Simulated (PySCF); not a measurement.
**Spin–spin coupling calculation of C₈H₈S**

- system: C₈H₈S
- method: PBE0/STO-3G indirect spin-spin coupling, non-relativistic, gas phase (PySCF 2.14.0)

The geometry comes from this level: GFN2-xTB. It belongs to a series of runs on one base structure; here: PBE0/STO-3G; grid level 3.

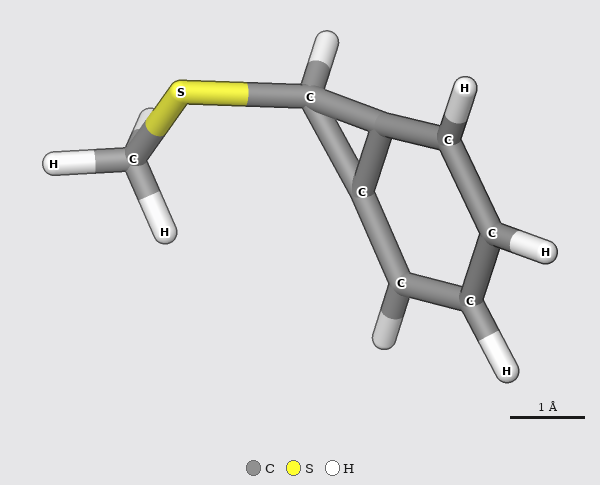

The input geometry (stick view, seen at a tilt). Bond lengths as drawn: C–C 1.36 to 1.49 Å, C–H 1.08 to 1.09 Å and C–S 1.82 Å.

Input file:
```
{"job": {"kind": "j", "xc": "PBE0", "basis": "STO-3G", "grid": 3}, "charge": 0, "multiplicity": 1}
C      3.160158    -0.026605     0.294067
S      2.070697    -1.373249     0.842176
C      0.705771    -1.053834    -0.312412
C     -0.107496     0.178004    -0.149919
C     -0.714819     1.385833    -0.019243
C     -2.028747     1.280019     0.474641
C     -2.610129     0.069398     0.813685
C     -1.940274    -1.163038     0.693586
C     -0.687309    -1.027220     0.188778
H      4.051372    -0.073327     0.910129
H      2.652151     0.923028     0.437329
H      3.419664    -0.170366    -0.751067
H      0.923966    -1.440445    -1.303570
H     -0.273011     2.341896    -0.258203
H     -2.605138     2.185101     0.600234
H     -3.620372     0.070524     1.196419
H     -2.403483    -2.093691     0.982923
```

The first line tells a small driver script what to run in PySCF; the rest is the geometry in Å.

Machine: 1 CPU thread, shared host.

Launch command:
```bash
OMP_NUM_THREADS=1 python <driver script> task.json out
```

What the program printed:
```
coarse grid: 15272 points
cycle   1  E = -699.1285317465  dE =  1.665e+00  |g| = 2.407e-01  |ddm| = 5.904e+00
cycle   2  E = -699.1403834062  dE = -1.185e-02  |g| = 2.014e-01  |ddm| = 7.674e-01
cycle   3  E = -699.1536089872  dE = -1.323e-02  |g| = 4.135e-02  |ddm| = 3.445e-01
cycle   4  E = -699.1541145077  dE = -5.055e-04  |g| = 1.066e-02  |ddm| = 6.865e-02
cycle   5  E = -699.1541377182  dE = -2.321e-05  |g| = 7.066e-03  |ddm| = 2.299e-02
cycle   6  E = -699.1541542272  dE = -1.651e-05  |g| = 7.870e-04  |ddm| = 1.001e-02
cycle   7  E = -699.1541544276  dE = -2.004e-07  |g| = 1.879e-04  |ddm| = 1.289e-03
final grid: 210288 points
cycle   8  E = -699.1222213795  dE = -1.039e-05  |g| = 4.415e-03  |ddm| = 1.735e-02
cycle   9  E = -699.1222224870  dE = -1.108e-06  |g| = 4.125e-03  |ddm| = 1.273e-02
cycle  10  E = -699.1222281287  dE = -5.642e-06  |g| = 4.412e-04  |ddm| = 6.258e-03
cycle  11  E = -699.1222281895  dE = -6.076e-08  |g| = 1.096e-04  |ddm| = 7.027e-04
cycle  12  E = -699.1222281932  dE = -3.706e-09  |g| = 2.679e-05  |ddm| = 1.762e-04
cycle  13  E = -699.1222281934  dE = -2.062e-10  |g| = 1.070e-05  |ddm| = 4.875e-05
```

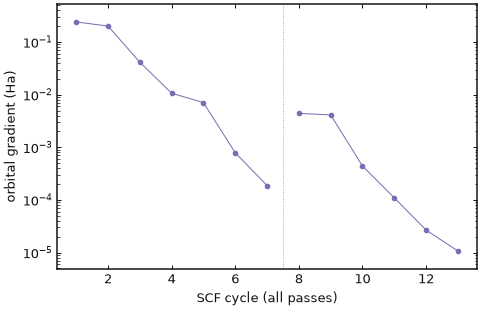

Convergence of the self-consistent field: orbital gradient against the SCF cycle. The dotted line marks the change from a coarse to the final integration grid. The first 7 cycles use a coarse grid, the final grid takes over at cycle 8, and the field converges after 13 cycles in all.

```
converged SCF energy = -699.1222281934

Indirect spin-spin couplings (Hz)
  i      j    bonds     total        FC       PSO       DSO        SD
  0 C    9 H    1    108.759   108.233    -0.273     0.799         -
  0 C   10 H    1    110.921   110.372    -0.305     0.853         -
  0 C   11 H    1    110.193   109.662    -0.296     0.827         -
  0 C   12 H    3      0.037     0.040     0.017    -0.020         -
  0 C   16 H    5     -0.191    -0.003     0.033    -0.220         -
  1 S    9 H    2      3.031     2.835     0.229    -0.033         -
  1 S   10 H    2      0.700     0.631     0.097    -0.028         -
  1 S   11 H    2      0.648     0.615     0.069    -0.036         -
  1 S   12 H    2      1.109     1.155    -0.022    -0.024         -
  2 C    9 H    3      4.847     5.163     0.076    -0.392         -
  2 C   10 H    3      1.274     1.099    -0.018     0.194         -
  2 C   11 H    3      0.794     0.596    -0.006     0.204         -
  2 C   12 H    1    134.552   133.864    -0.599     1.287         -
  2 C   13 H    3      0.339     0.611    -0.038    -0.235         -
  2 C   14 H    4      0.734     1.064     0.018    -0.348         -
  2 C   15 H    4      0.790     1.120     0.018    -0.348         -
  2 C   16 H    3      0.443     0.714    -0.036    -0.235         -
  3 C    9 H    4     -0.320    -0.183     0.052    -0.189         -
  3 C   10 H    4      0.641     0.165     0.001     0.474         -
  3 C   12 H    2     -3.431    -3.273    -0.070    -0.087         -
  3 C   13 H    2     -2.425    -1.347    -0.834    -0.244         -
  3 C   14 H    3      6.729     7.236    -0.069    -0.438         -
  3 C   15 H    4     -2.700    -2.357     0.052    -0.394         -
  3 C   16 H    3      4.573     5.053    -0.014    -0.466         -
  4 C    9 H    5     -0.153    -0.013     0.009    -0.149         -
  4 C   10 H    5      0.203    -0.010    -0.071     0.283         -
  4 C   12 H    3      0.191     0.518    -0.045    -0.283         -
  4 C   13 H    1    135.450   134.730    -0.351     1.071         -
  4 C   14 H    2     -3.691    -2.456    -0.978    -0.257         -
  4 C   15 H    3      5.403     5.909    -0.027    -0.478         -
  4 C   16 H    4     -3.175    -2.817     0.071    -0.428         -
  5 C   11 H    6     -0.153    -0.008     0.008    -0.153         -
  5 C   12 H    4      0.324     0.606    -0.007    -0.275         -
  5 C   13 H    2     -2.446    -1.171    -0.971    -0.305         -
  5 C   14 H    1    127.677   127.032    -0.395     1.040         -
  5 C   15 H    2     -3.766    -2.323    -1.150    -0.293         -
  5 C   16 H    3      3.775     4.296    -0.040    -0.481         -
  6 C    9 H    6     -0.178    -0.005     0.012    -0.185         -
  6 C   11 H    6     -0.168    -0.001     0.012    -0.178         -
  6 C   13 H    3      3.774     4.294    -0.043    -0.477         -
  6 C   14 H    2     -3.713    -2.270    -1.149    -0.294         -
  6 C   15 H    1    127.713   127.064    -0.389     1.039         -
  6 C   16 H    2     -2.493    -1.213    -0.967    -0.313         -
  7 C   11 H    5     -0.221    -0.020     0.010    -0.211         -
  7 C   12 H    3      0.330     0.660    -0.047    -0.283         -
  7 C   13 H    4     -3.174    -2.818     0.071    -0.427         -
  7 C   14 H    3      5.378     5.883    -0.025    -0.480         -
  7 C   15 H    2     -3.683    -2.447    -0.975    -0.262         -
  7 C   16 H    1    135.459   134.752    -0.350     1.057         -
  8 C    9 H    4      0.220     0.494     0.026    -0.300         -
  8 C   10 H    4     -0.372    -0.287    -0.000    -0.084         -
  8 C   11 H    4     -0.492    -0.267    -0.021    -0.205         -
  8 C   12 H    2     -4.348    -4.184    -0.070    -0.095         -
  8 C   13 H    3      4.614     5.094    -0.014    -0.465         -
  8 C   14 H    4     -2.699    -2.358     0.056    -0.397         -
  8 C   15 H    3      6.904     7.414    -0.067    -0.443         -
  8 C   16 H    2     -2.842    -1.768    -0.815    -0.258         -
  9 H   10 H    2    -12.992   -11.178     0.589    -2.404         -
  9 H   11 H    2    -12.964   -11.112     0.615    -2.467         -
  9 H   12 H    4     -1.422    -0.208     0.229    -1.443         -
  9 H   13 H    6     -0.392    -0.013     0.061    -0.439         -
  9 H   14 H    7     -0.599    -0.039     0.112    -0.672         -
  9 H   15 H    7     -0.627     0.011     0.120    -0.758         -
  9 H   16 H    6     -0.760    -0.035     0.108    -0.833         -
 10 H   11 H    2    -10.320    -8.546     0.558    -2.332         -
 10 H   12 H    4     -0.479    -0.012     0.117    -0.585         -
 10 H   13 H    6      1.118    -0.008    -0.232     1.358         -
 10 H   14 H    7     -0.180    -0.002     0.061    -0.239         -
 10 H   15 H    7     -0.513    -0.023     0.111    -0.601         -
 10 H   16 H    6     -0.668    -0.016     0.119    -0.771         -
 11 H   12 H    4      1.479     0.504    -0.179     1.153         -
 11 H   14 H    7     -0.542    -0.004     0.115    -0.653         -
 11 H   15 H    7     -0.666    -0.012     0.137    -0.791         -
 11 H   16 H    6     -0.694     0.001     0.123    -0.819         -
 12 H   13 H    4     -0.926    -0.106     0.106    -0.926         -
 12 H   14 H    5     -1.434    -0.402     0.204    -1.236         -
 12 H   15 H    5     -1.414    -0.384     0.205    -1.234         -
 12 H   16 H    4     -1.001    -0.194     0.109    -0.916         -
 13 H   14 H    3      3.888     4.427    -0.192    -0.347         -
 13 H   15 H    4     -1.778    -0.260     0.246    -1.763         -
 13 H   16 H    5      0.798     2.271     0.280    -1.752         -
 14 H   15 H    3      5.523     6.049    -0.284    -0.242         -
 14 H   16 H    4     -1.806    -0.281     0.248    -1.774         -
 15 H   16 H    3      3.918     4.476    -0.184    -0.374         -
```

Key numbers:

```csv
quantity,value
outcome,converged
total energy,−699.122228 hartree
HOMO,−3.27 eV
LUMO,2.40 eV
dipole moment,0.90 D
wall time,7.1 s
peak memory,0.62 GiB
```

Notes:

Settings chosen away from the usual ones: PBE0/STO-3G; grid level 3.

Hardware: one thread of Arm Neoverse V1. The machine was shared with other jobs.
